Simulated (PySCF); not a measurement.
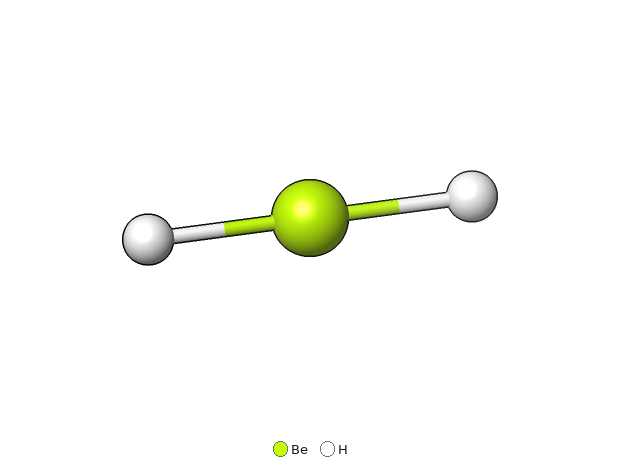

Every bond is drawn as one stick, whatever its order.

Describe the molecule.

Formula BeH2. The point group is D∞h. All atoms lie on one line. Coordination: 1 Be linear.

More results for the same structure follow; atom numbers are the same in all pictures, views and colours differ. The geometry was computed by an optimisation with PBE/def2-TZVP.

**Electronic properties**

Level of theory: RKS-based PBE, Be def2-TZVP, H def2-TZVP; non-relativistic; density fitting (PySCF 2.14.0).

Predict the main results.

- HOMO energy (Kohn–Sham orbital): −7.45 eV
- LUMO energy (Kohn–Sham orbital): −1.58 eV
- HOMO–LUMO gap: 5.87 eV
- mean static polarisability: 19.7 bohr³
- ideal-gas entropy at 298 K (rigid rotor, harmonic): 175.5 J/(mol K)
- harmonic zero-point energy: 33.2 kJ/mol

**Vibrations**

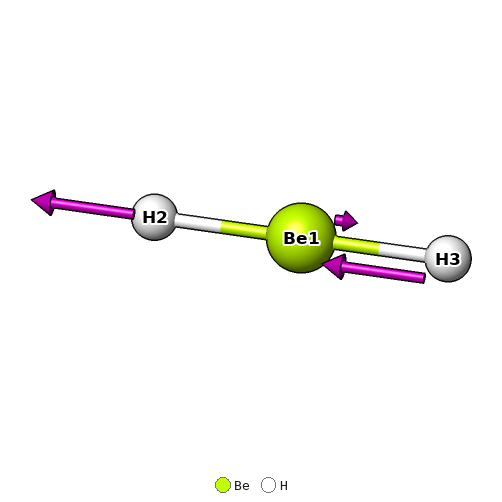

The arrows show one normal mode. Harmonic vibrations computed with RKS-based PBE, Be def2-TZVP, H def2-TZVP; non-relativistic; density fitting (PySCF 2.14.0) at a stationary point of the same level.

Describe the motion.

Answer. Mostly out-of-phase stretching of 2 Be–H bonds.

Estimate its harmonic wavenumber.

Answer. 2183 cm⁻¹, symmetry σu+ in D∞h, infrared intensity 227 km/mol; it is mode 4 of 4 counted from the lowest.

**Thermal motion**

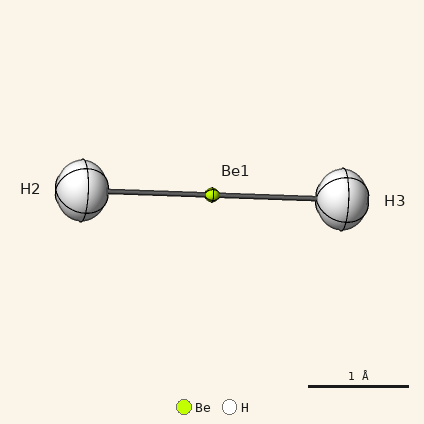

Displacement ellipsoids at the 50 % level, enlarged 2 times, from the internal vibrations of the free molecule (harmonic, no overall translation or rotation; no half-axis is drawn under 0.075 Å). Vibrations computed with RKS-based PBE, Be def2-TZVP, H def2-TZVP; non-relativistic; density fitting (PySCF 2.14.0). Temperature: 298 K.

Which atom moves most?

Answer. H2, H3, with U_eq = 0.0094 Å².

Give the displacement parameters, one line for each set of equivalent atoms.

```tsv
atom	U_eq (Å²)	rms amplitudes (Å)
Be1	0.00040	0.013, 0.023, 0.023
H2, H3	0.0094	0.086, 0.102, 0.102
```

**Charges**

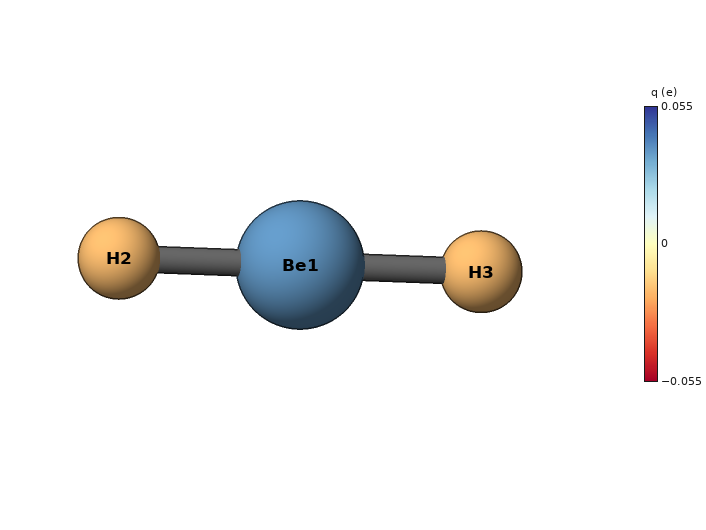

Atoms are coloured by their Mulliken charges. Properties computed with RKS-based PBE, Be def2-TZVP, H def2-TZVP; non-relativistic; density fitting (PySCF 2.14.0).

Give the Mulliken charges atom by atom.

```json
{"atom": "Be1", "value (e)": "0.04"}
{"atom": "H2", "value (e)": "−0.02"}
{"atom": "H3", "value (e)": "−0.02"}
```

Mulliken values depend strongly on the basis set and can even reverse the polarity of a bond.

Time and hardware: the PySCF run behind this (3 atoms in its input) needed 1.7 s of wall time on 2 threads of Arm Neoverse V2. The host was shared with other jobs, which can slow a run.
